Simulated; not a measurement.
# Geometry relaxation, with input and output: GeH4O

System: GeH4O.
Method: RKS B3LYP-D4/def2-SVP.

The input holds or restrains some coordinates. It belongs to a series of runs on one base structure; here: pulled along the bonds that form and break, towards end B. Figures and captions count atoms from 1; the log counts them from 0 in places.

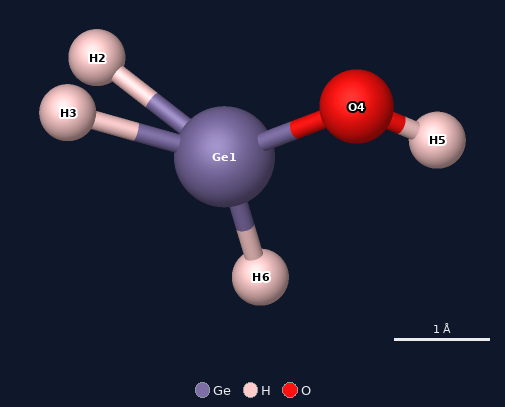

**Figure 1.** The input geometry (ball-and-stick view, seen at a tilt; atoms are numbered from 1 in the order of the input). Sticks mark near contacts. Bond lengths as drawn: Ge–H 1.55 to 1.75 Å, Ge–O 1.77 Å and H–O 1.01 Å.

## Key numbers

| quantity | value |
| --- | --- |
| outcome | converged under the restraints of the input |
| total energy | −58622.1379 eV |
| mean-field energy | −58622.0195 eV |
| largest force (length of the vector) at the end, held atoms and coordinates included | 1.789 eV/Å |
| hardware | 1 thread of Arm Neoverse V1, 24 GiB of memory available, shared host |
| wall time | 27 s |
| peak memory | 0.12 GiB |

## The input
```yaml
crystal:
  periodic: [false, false, false]
  atoms:
    - { symbol: Ge, position_ang: [0.0, 0.0, 0.0] }
    - { symbol: H, position_ang: [1.0763, 0.0, 1.3798] }
    - { symbol: H, position_ang: [1.6596, 0.0, 0.5553] }
    - { symbol: O, position_ang: [-0.8337, 1.4443, -0.5894] }
    - { symbol: H, position_ang: [-1.7915, 1.2136, -0.8118] }
    - { symbol: H, position_ang: [-0.73, -1.2648, -0.5162] }
basis:
  gaussian: { orbitals: def2-SVP }
hamiltonian:
  xc: b3lyp
  dispersion: d4
relax:
  f_tol: 0.15
  max_steps: 25
  restrain:
    - { distance: [1, 2], at: 0.66, k: 30.0 }
    - { distance: [0, 1], at: 2.75, k: 30.0 }
    - { distance: [0, 2], at: 2.75, k: 30.0 }
```

Launched with:
```bash
dft run input.yaml --threads 1 --pin off --max-ram 2048MiB --backend cpu --events-out ev --progress --plain --runs-dir out
```

## What the program printed
```
The last accepted step is kept in [file] (removed where the run ends without a failure and the disk answers)
Engine: dft, aarch64-unknown-linux-gnu
Functional definition: B3LYP
  parameter a0 = 0.2
  parameter ax = 0.72
  parameter ac = 0.81
  exchange = (1 - a0 - ax)*slater_x + ax*b88_x + a0*exact_x
  correlation = (1 - ac)*vwn_rpa_c + ac*lyp_c
701 factors; integrals over basis functions are off by at most 3.9e-4 eV
mean field evaluation 1: about -58614.4014 eV, gradient 5.1e1 eV
mean field evaluation 2: about -58589.6596 eV, gradient 1.2e2 eV
mean field evaluation 4: about -58618.5913 eV, gradient 6.9e0 eV
mean field evaluation 8: about -58618.7453 eV, gradient 7.7e-2 eV
mean field evaluation 16: about -58618.7454 eV, gradient 6.0e-5 eV
mean field -58618.74535989 eV, -2154.1991587632 hartree, gradient 6.0e-5 eV, S^2 0.000000; 0 other end points of the search recorded, 0 dependent functions left out
the calculation of the forces begins
reference -58618.74556317 eV, -2154.1991662337 hartree; 22, 22 occupied and 44, 44 virtual orbitals, 701 factors
relax step   1: F+E_penalty+E_count = -58618.85790673 eV  Δ(F+E_penalty+E_count) = +0.000e0 eV  max|allowed force component| = 3.374e0 eV/Å  E_restraint = 31.83804111 eV  max|allowed force component, restraints' pulls added| = 4.466e1 eV/Å  Δτ_max = 0.0000 Å  (25 SCF iters, accepted)
  distance H 1 - H 2 = 1.0100 Å
  distance Ge 0 - H 1 = 1.7499 Å
  distance Ge 0 - H 2 = 1.7500 Å
these checks for a lower state are left out or cut short: starts, cluster_reference, orbital_swaps, neighbouring_geometries, increment
701 factors; integrals over basis functions are off by at most 4.9e-4 eV
mean field -58617.55995936 eV, -2154.1555960974 hartree, gradient 1.9e-5 eV, S^2 0.000000; 0 other end points of the search recorded, 0 dependent functions left out
[... from here on the field's lines of each further geometry are left out, up to the last ...]
relax step   2: F+E_penalty+E_count = -58617.71266785 eV  Δ(F+E_penalty+E_count) = +1.145e0 eV  max|allowed force component| = 5.028e0 eV/Å  E_restraint = 16.84504956 eV  max|allowed force component, restraints' pulls added| = 2.875e1 eV/Å  Δτ_max = 0.1952 Å  (36 SCF iters, accepted)
relax step   3: F+E_penalty+E_count = -58618.22764330 eV  Δ(F+E_penalty+E_count) = -5.150e-1 eV  max|allowed force component| = 6.660e0 eV/Å  E_restraint = 5.94607498 eV  max|allowed force component, restraints' pulls added| = 1.528e1 eV/Å  Δτ_max = 0.1996 Å  (46 SCF iters, accepted)
relax step   4: F+E_penalty+E_count = -58619.02096542 eV  Δ(F+E_penalty+E_count) = -7.933e-1 eV  max|allowed force component| = 7.491e0 eV/Å  E_restraint = 0.65043039 eV  max|allowed force component, restraints' pulls added| = 5.602e0 eV/Å  Δτ_max = 0.1960 Å  (29 SCF iters, accepted)
relax step   5: F+E_penalty+E_count = -58620.95208697 eV  Δ(F+E_penalty+E_count) = -1.931e0 eV  max|allowed force component| = 3.031e0 eV/Å  E_restraint = 0.10705405 eV  max|allowed force component, restraints' pulls added| = 2.888e0 eV/Å  Δτ_max = 0.1919 Å  (29 SCF iters, accepted)
relax step   6: F+E_penalty+E_count = -58621.58684521 eV  Δ(F+E_penalty+E_count) = -6.348e-1 eV  max|allowed force component| = 2.501e0 eV/Å  E_restraint = 0.18837525 eV  max|allowed force component, restraints' pulls added| = 2.632e0 eV/Å  Δτ_max = 0.1917 Å  (28 SCF iters, accepted)
relax step   7: F+E_penalty+E_count = -58621.83431078 eV  Δ(F+E_penalty+E_count) = -2.475e-1 eV  max|allowed force component| = 1.690e0 eV/Å  E_restraint = 0.09460295 eV  max|allowed force component, restraints' pulls added| = 1.690e0 eV/Å  Δτ_max = 0.1948 Å  (27 SCF iters, accepted)
relax step   8: F+E_penalty+E_count = -58621.97342638 eV  Δ(F+E_penalty+E_count) = -1.391e-1 eV  max|allowed force component| = 1.321e0 eV/Å  E_restraint = 0.05646476 eV  max|allowed force component, restraints' pulls added| = 3.905e-1 eV/Å  Δτ_max = 0.1994 Å  (28 SCF iters, accepted)
relax step   9: F+E_penalty+E_count = -58622.02537455 eV  Δ(F+E_penalty+E_count) = -5.195e-2 eV  max|allowed force component| = 1.464e0 eV/Å  E_restraint = 0.04578306 eV  max|allowed force component, restraints' pulls added| = 3.423e-1 eV/Å  Δτ_max = 0.1293 Å  (30 SCF iters, accepted)
relax step  10: F+E_penalty+E_count = -58622.07847369 eV  Δ(F+E_penalty+E_count) = -5.310e-2 eV  max|allowed force component| = 1.350e0 eV/Å  E_restraint = 0.07275162 eV  max|allowed force component, restraints' pulls added| = 1.365e0 eV/Å  Δτ_max = 0.1951 Å  (28 SCF iters, accepted)
relax step  11: F+E_penalty+E_count = -58622.13370138 eV  Δ(F+E_penalty+E_count) = -5.523e-2 eV  max|allowed force component| = 1.375e0 eV/Å  E_restraint = 0.05488923 eV  max|allowed force component, restraints' pulls added| = 2.317e-1 eV/Å  Δτ_max = 0.1992 Å  (27 SCF iters, accepted)
relax step  12: F+E_penalty+E_count = -58622.13060936 eV  Δ(F+E_penalty+E_count) = +3.092e-3 eV  max|allowed force component| = 1.483e0 eV/Å  E_restraint = 0.04712584 eV  max|allowed force component, restraints' pulls added| = 2.023e-1 eV/Å  Δτ_max = 0.0665 Å  (24 SCF iters, accepted)
relax step  13: F+E_penalty+E_count = -58622.12937197 eV  Δ(F+E_penalty+E_count) = +1.237e-3 eV  max|allowed force component| = 1.483e0 eV/Å  E_restraint = 0.04484430 eV  max|allowed force component, restraints' pulls added| = 2.593e-1 eV/Å  Δτ_max = 0.0306 Å  (24 SCF iters, accepted)
the calculation of the forces begins
reference -58622.01952998 eV, -2154.3194822948 hartree; 22, 22 occupied and 44, 44 virtual orbitals, 701 factors
relax step  14: F+E_penalty+E_count = -58622.13773513 eV  Δ(F+E_penalty+E_count) = -8.363e-3 eV  max|allowed force component| = 1.321e0 eV/Å  E_restraint = 0.05161708 eV  max|allowed force component, restraints' pulls added| = 1.852e-2 eV/Å  Δτ_max = 0.0340 Å  (24 SCF iters, accepted)
  distance H 1 - H 2 = 0.7187 Å
  distance Ge 0 - H 1 = 2.7505 Å
  distance Ge 0 - H 2 = 2.7502 Å
```

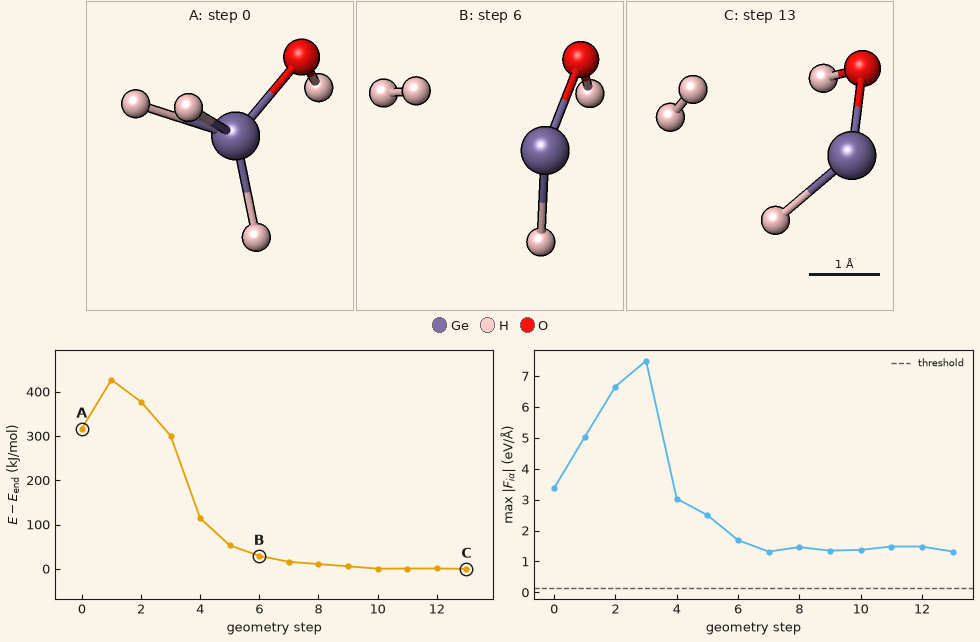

**Figure 2.** Frames of the restrained relaxation (ball-and-stick view, seen at a tilt) above the curves, on which the letters mark them (the first geometry is step 0 here and step 1 in the log).

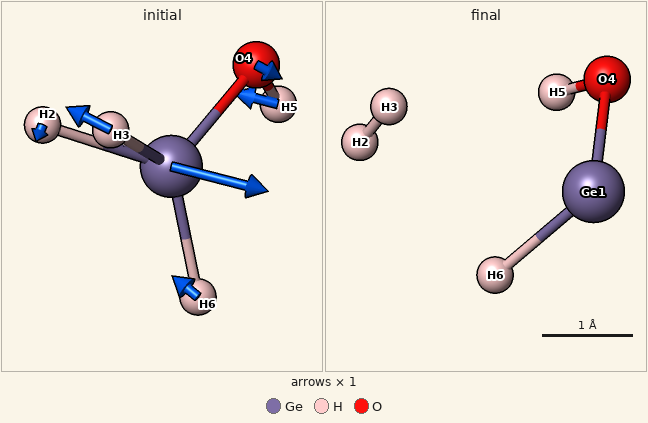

**Figure 3.** Before (left) and after (right) the restrained relaxation, at one scale (ball-and-stick view, seen at a tilt). The blue arrows give the displacements, at true length. Ge1 moves most after the best rigid fit: 1.15 Å. Largest moves by element: Ge 1.15 Å, H 0.58 Å, O 0.35 Å. Among the contacts that change: Ge1–H2 1.750 → 2.751 Å, H2–H3 1.010 → 0.719 Å, Ge1–H6 1.549 → 1.628 Å, O4–H5 1.010 → 0.967 Å. New bonds form: H2–H3 (1.01 → 0.72 Å). Bonds break: Ge1–H2 (1.75 → 2.75 Å), Ge1–H3 (1.75 → 2.75 Å). Among the angles that change: O4–Ge1–H6 109.5° → 96.5°, Ge1–O4–H5 109.5° → 115.0°. The energy falls by 316.5 kJ/mol in 13 geometry steps. Largest force component: 3.4 eV/Å at the start, 1.3 eV/Å at the end. (Atoms are counted from 1 in the order of the input.)

```
701 factors; integrals over basis functions are off by at most 5.5e-4 eV
mean field -58622.01932577 eV, -2154.3194747902 hartree, gradient 2.8e-5 eV, S^2 0.000000; 1 other end points of the search recorded, 0 dependent functions left out
the calculation of the forces begins
reference -58622.01952998 eV, -2154.3194822948 hartree; 22, 22 occupied and 44, 44 virtual orbitals, 701 factors
Total energy: -58622.13793934 eV, -2154.3238337586 hartree
Atom 0 at     0.056391    -0.077261    -1.146478 Å, force    -0.007407    -0.012464    -0.028847 eV/Å
Atom 1 at     1.128088    -0.205101     1.383422 Å, force    -1.310188    -0.928797     0.788529 eV/Å
Atom 2 at     1.659637     0.167161     1.074639 Å, force     1.320959     0.925194    -0.765200 eV/Å
Atom 3 at    -0.991620     1.360114    -0.883647 Å, force     0.001765     0.007987     0.007331 eV/Å
Atom 4 at    -1.717273     1.227838    -0.258266 Å, force    -0.012197     0.003222    -0.004128 eV/Å
Atom 5 at    -0.754523    -1.079650    -0.151970 Å, force     0.007068     0.004858     0.002315 eV/Å
Dipole moment:    -0.084669    -0.142644     0.211413 e Å
```

## Trajectory as extended XYZ (Å, eV, eV/Å), 14 frames, from step=1 to step=14
```
6
Properties=species:S:1:pos:R:3:forces:R:3 step=1 energy=-58618.85791
Ge    0.0000    0.0000    0.0000    2.2406  -1.2488   1.1940
H     1.0763    0.0000    1.3798   -3.0759  -0.0084   1.4771
H     1.6596    0.0000    0.5553   -0.1356   0.1712  -3.3744
O    -0.8337    1.4443   -0.5894   -1.5139   0.6686  -0.5641
H    -1.7915    1.2136   -0.8118    1.7669   0.3420   0.7224
H    -0.7300   -1.2648   -0.5162    0.7179   0.0754   0.5449
6
Properties=species:S:1:pos:R:3:forces:R:3 step=2 energy=-58617.71267
Ge   -0.1573   -0.0148   -0.1146    5.0283  -1.3025   1.8241
H     1.1689   -0.0002    1.4355   -1.7529  -0.0572  -0.0303
H     1.7406    0.0009    0.6245   -1.7587   0.0647  -1.6148
O    -0.8502    1.4630   -0.5992   -1.9787   2.1647  -0.9071
H    -1.7877    1.2181   -0.8099    0.7562   0.6858   0.5396
H    -0.7336   -1.2739   -0.5185   -0.2942  -1.5555   0.1885
6
Properties=species:S:1:pos:R:3:forces:R:3 step=3 energy=-58618.22764
Ge   -0.3045   -0.0312   -0.2484    6.6604   0.4878   2.1912
H     1.2956    0.0018    1.4639    3.1549  -0.0180  -1.5262
H     1.7985    0.0035    0.7388   -0.7581  -0.0118   3.5480
O    -0.8725    1.4927   -0.6099   -4.0953   2.6049  -1.6188
H    -1.7900    1.2298   -0.8063   -0.7868   1.5935  -0.5974
H    -0.7464   -1.3036   -0.5204   -4.1750  -4.6565  -1.9968
6
Properties=species:S:1:pos:R:3:forces:R:3 step=4 energy=-58619.02097
Ge   -0.3849   -0.0363   -0.3544    7.4914  -0.1768   2.2767
H     1.4763    0.0047    1.4767   -1.0179  -0.0052   2.8149
H     1.8797    0.0054    0.9172    2.1367   0.0066  -1.8400
O    -0.9360    1.5306   -0.6342   -2.6483   2.1242  -1.0131
H    -1.8243    1.2545   -0.8270   -2.1218   1.4455  -0.7658
H    -0.8301   -1.3658   -0.5606   -3.8401  -3.3942  -1.4727
6
Properties=species:S:1:pos:R:3:forces:R:3 step=5 energy=-58620.95209
Ge   -0.2464   -0.0899   -0.4752    3.0313   2.1125  -0.2539
H     1.5779    0.0042    1.5962   -0.0131   0.0026   0.7654
H     2.0431    0.0055    1.0178    0.5090   0.0108  -0.1699
O    -1.0471    1.6003   -0.6764   -0.1853  -2.1987   0.1213
H    -1.9409    1.2970   -0.8453   -1.1557   0.7344  -0.2221
H    -1.0060   -1.4240   -0.5994   -2.1863  -0.6616  -0.2408
6
Properties=species:S:1:pos:R:3:forces:R:3 step=6 energy=-58621.58684
Ge   -0.1083   -0.0981   -0.6080    0.4658   1.6073  -0.6426
H     1.5941    0.0022    1.6309   -0.2281  -0.0130   0.7053
H     2.1023    0.0226    1.0903    0.4824   0.0228  -0.2813
O    -1.0722    1.5638   -0.7079    0.4011  -2.5007   0.1102
H    -1.9854    1.2511   -0.7893   -0.3835   0.4924   0.0345
H    -1.1498   -1.3486   -0.5983   -0.7378   0.3911   0.0739
6
Properties=species:S:1:pos:R:3:forces:R:3 step=7 energy=-58621.83431
Ge   -0.0418   -0.0954   -0.5963   -0.6151   0.8706  -0.6559
H     1.6211    0.0097    1.6324   -0.5431  -0.0318   1.0359
H     2.1299    0.0404    1.1086    0.8230   0.0535  -0.5791
O    -1.0663    1.4734   -0.6903    0.0417  -1.6903  -0.0098
H    -1.9899    1.1683   -0.7956    0.2931   0.4503   0.1224
H    -1.2724   -1.2034   -0.6412    0.0005   0.3477   0.0864
6
Properties=species:S:1:pos:R:3:forces:R:3 step=8 energy=-58621.97343
Ge    0.0418   -0.0428   -0.7695   -0.4369   0.1301  -0.4767
H     1.5018   -0.0256    1.5814   -1.1986  -0.1311   1.3206
H     2.0516    0.0264    1.1229    1.3154   0.1234  -0.9776
O    -1.0518    1.4079   -0.7550    0.3905  -0.2360  -0.0526
H    -1.9655    1.1203   -0.6604   -0.2764   0.0974   0.1146
H    -1.1973   -1.0931   -0.5016    0.2060   0.0162   0.0716
6
Properties=species:S:1:pos:R:3:forces:R:3 step=9 energy=-58622.02537
Ge    0.0597   -0.0475   -0.8721   -0.1336   0.0520  -0.4323
H     1.4037   -0.0588    1.5373   -1.4253  -0.3219   1.3218
H     1.9651    0.0577    1.1109    1.4645   0.3052  -1.0658
O    -1.0238    1.3955   -0.7959    0.3346  -0.0536  -0.0614
H    -1.9148    1.1397   -0.5432   -0.3423   0.0572   0.1303
H    -1.1093   -1.0936   -0.4193    0.1022  -0.0389   0.1074
6
Properties=species:S:1:pos:R:3:forces:R:3 step=10 energy=-58622.07847
Ge    0.0912   -0.0252   -1.0173   -0.5552  -0.1253   0.1308
H     1.2872   -0.0977    1.4883   -1.3500  -0.3692   0.9965
H     1.8761    0.0522    1.1015    1.3295   0.3496  -0.8845
O    -1.0090    1.3977   -0.8219   -0.5691  -0.3097   0.1415
H    -1.8858    1.1423   -0.4578    0.7212   0.2743  -0.1902
H    -0.9790   -1.0761   -0.2751    0.4236   0.1802  -0.1940
6
Properties=species:S:1:pos:R:3:forces:R:3 step=11 energy=-58622.13370
Ge    0.0730   -0.0499   -1.1069   -0.1224   0.0529  -0.0471
H     1.1548   -0.1500    1.4208   -1.3751  -0.5941   0.8499
H     1.7409    0.0938    1.0805    1.3636   0.5852  -0.8081
O    -1.0133    1.3768   -0.8903   -0.1720  -0.2122   0.2285
H    -1.7708    1.1937   -0.3061    0.2317   0.1198  -0.2117
H    -0.8039   -1.0714   -0.1803    0.0741   0.0483  -0.0115
6
Properties=species:S:1:pos:R:3:forces:R:3 step=12 energy=-58622.13061
Ge    0.0612   -0.0710   -1.1344   -0.0155  -0.0688  -0.0105
H     1.1283   -0.1683    1.4015   -1.4794  -0.8161   0.9033
H     1.6880    0.1333    1.0725    1.4831   0.8096  -0.8763
O    -0.9968    1.3560   -0.8757    0.0860   0.1038  -0.1015
H    -1.7455    1.2455   -0.2780   -0.0904  -0.0751   0.0955
H    -0.7546   -1.1024   -0.1682    0.0162   0.0467  -0.0104
6
Properties=species:S:1:pos:R:3:forces:R:3 step=13 energy=-58622.12937
Ge    0.0570   -0.0731   -1.1404    0.0183  -0.0412  -0.0048
H     1.1321   -0.1963    1.3897   -1.4730  -0.9690   0.8911
H     1.6703    0.1526    1.0745    1.4825   0.9650  -0.8668
O    -0.9905    1.3612   -0.8746    0.0279   0.0599  -0.0863
H    -1.7413    1.2363   -0.2809   -0.0491  -0.0347   0.0812
H    -0.7469   -1.0877   -0.1506   -0.0067   0.0200  -0.0144
6
Properties=species:S:1:pos:R:3:forces:R:3 step=14 energy=-58622.13773
Ge    0.0564   -0.0773   -1.1465   -0.0074  -0.0125  -0.0288
H     1.1281   -0.2051    1.3834   -1.3102  -0.9288   0.7885
H     1.6596    0.1672    1.0746    1.3210   0.9252  -0.7652
O    -0.9916    1.3601   -0.8836    0.0018   0.0080   0.0073
H    -1.7173    1.2278   -0.2583   -0.0122   0.0032  -0.0041
H    -0.7545   -1.0796   -0.1520    0.0071   0.0049   0.0023
```
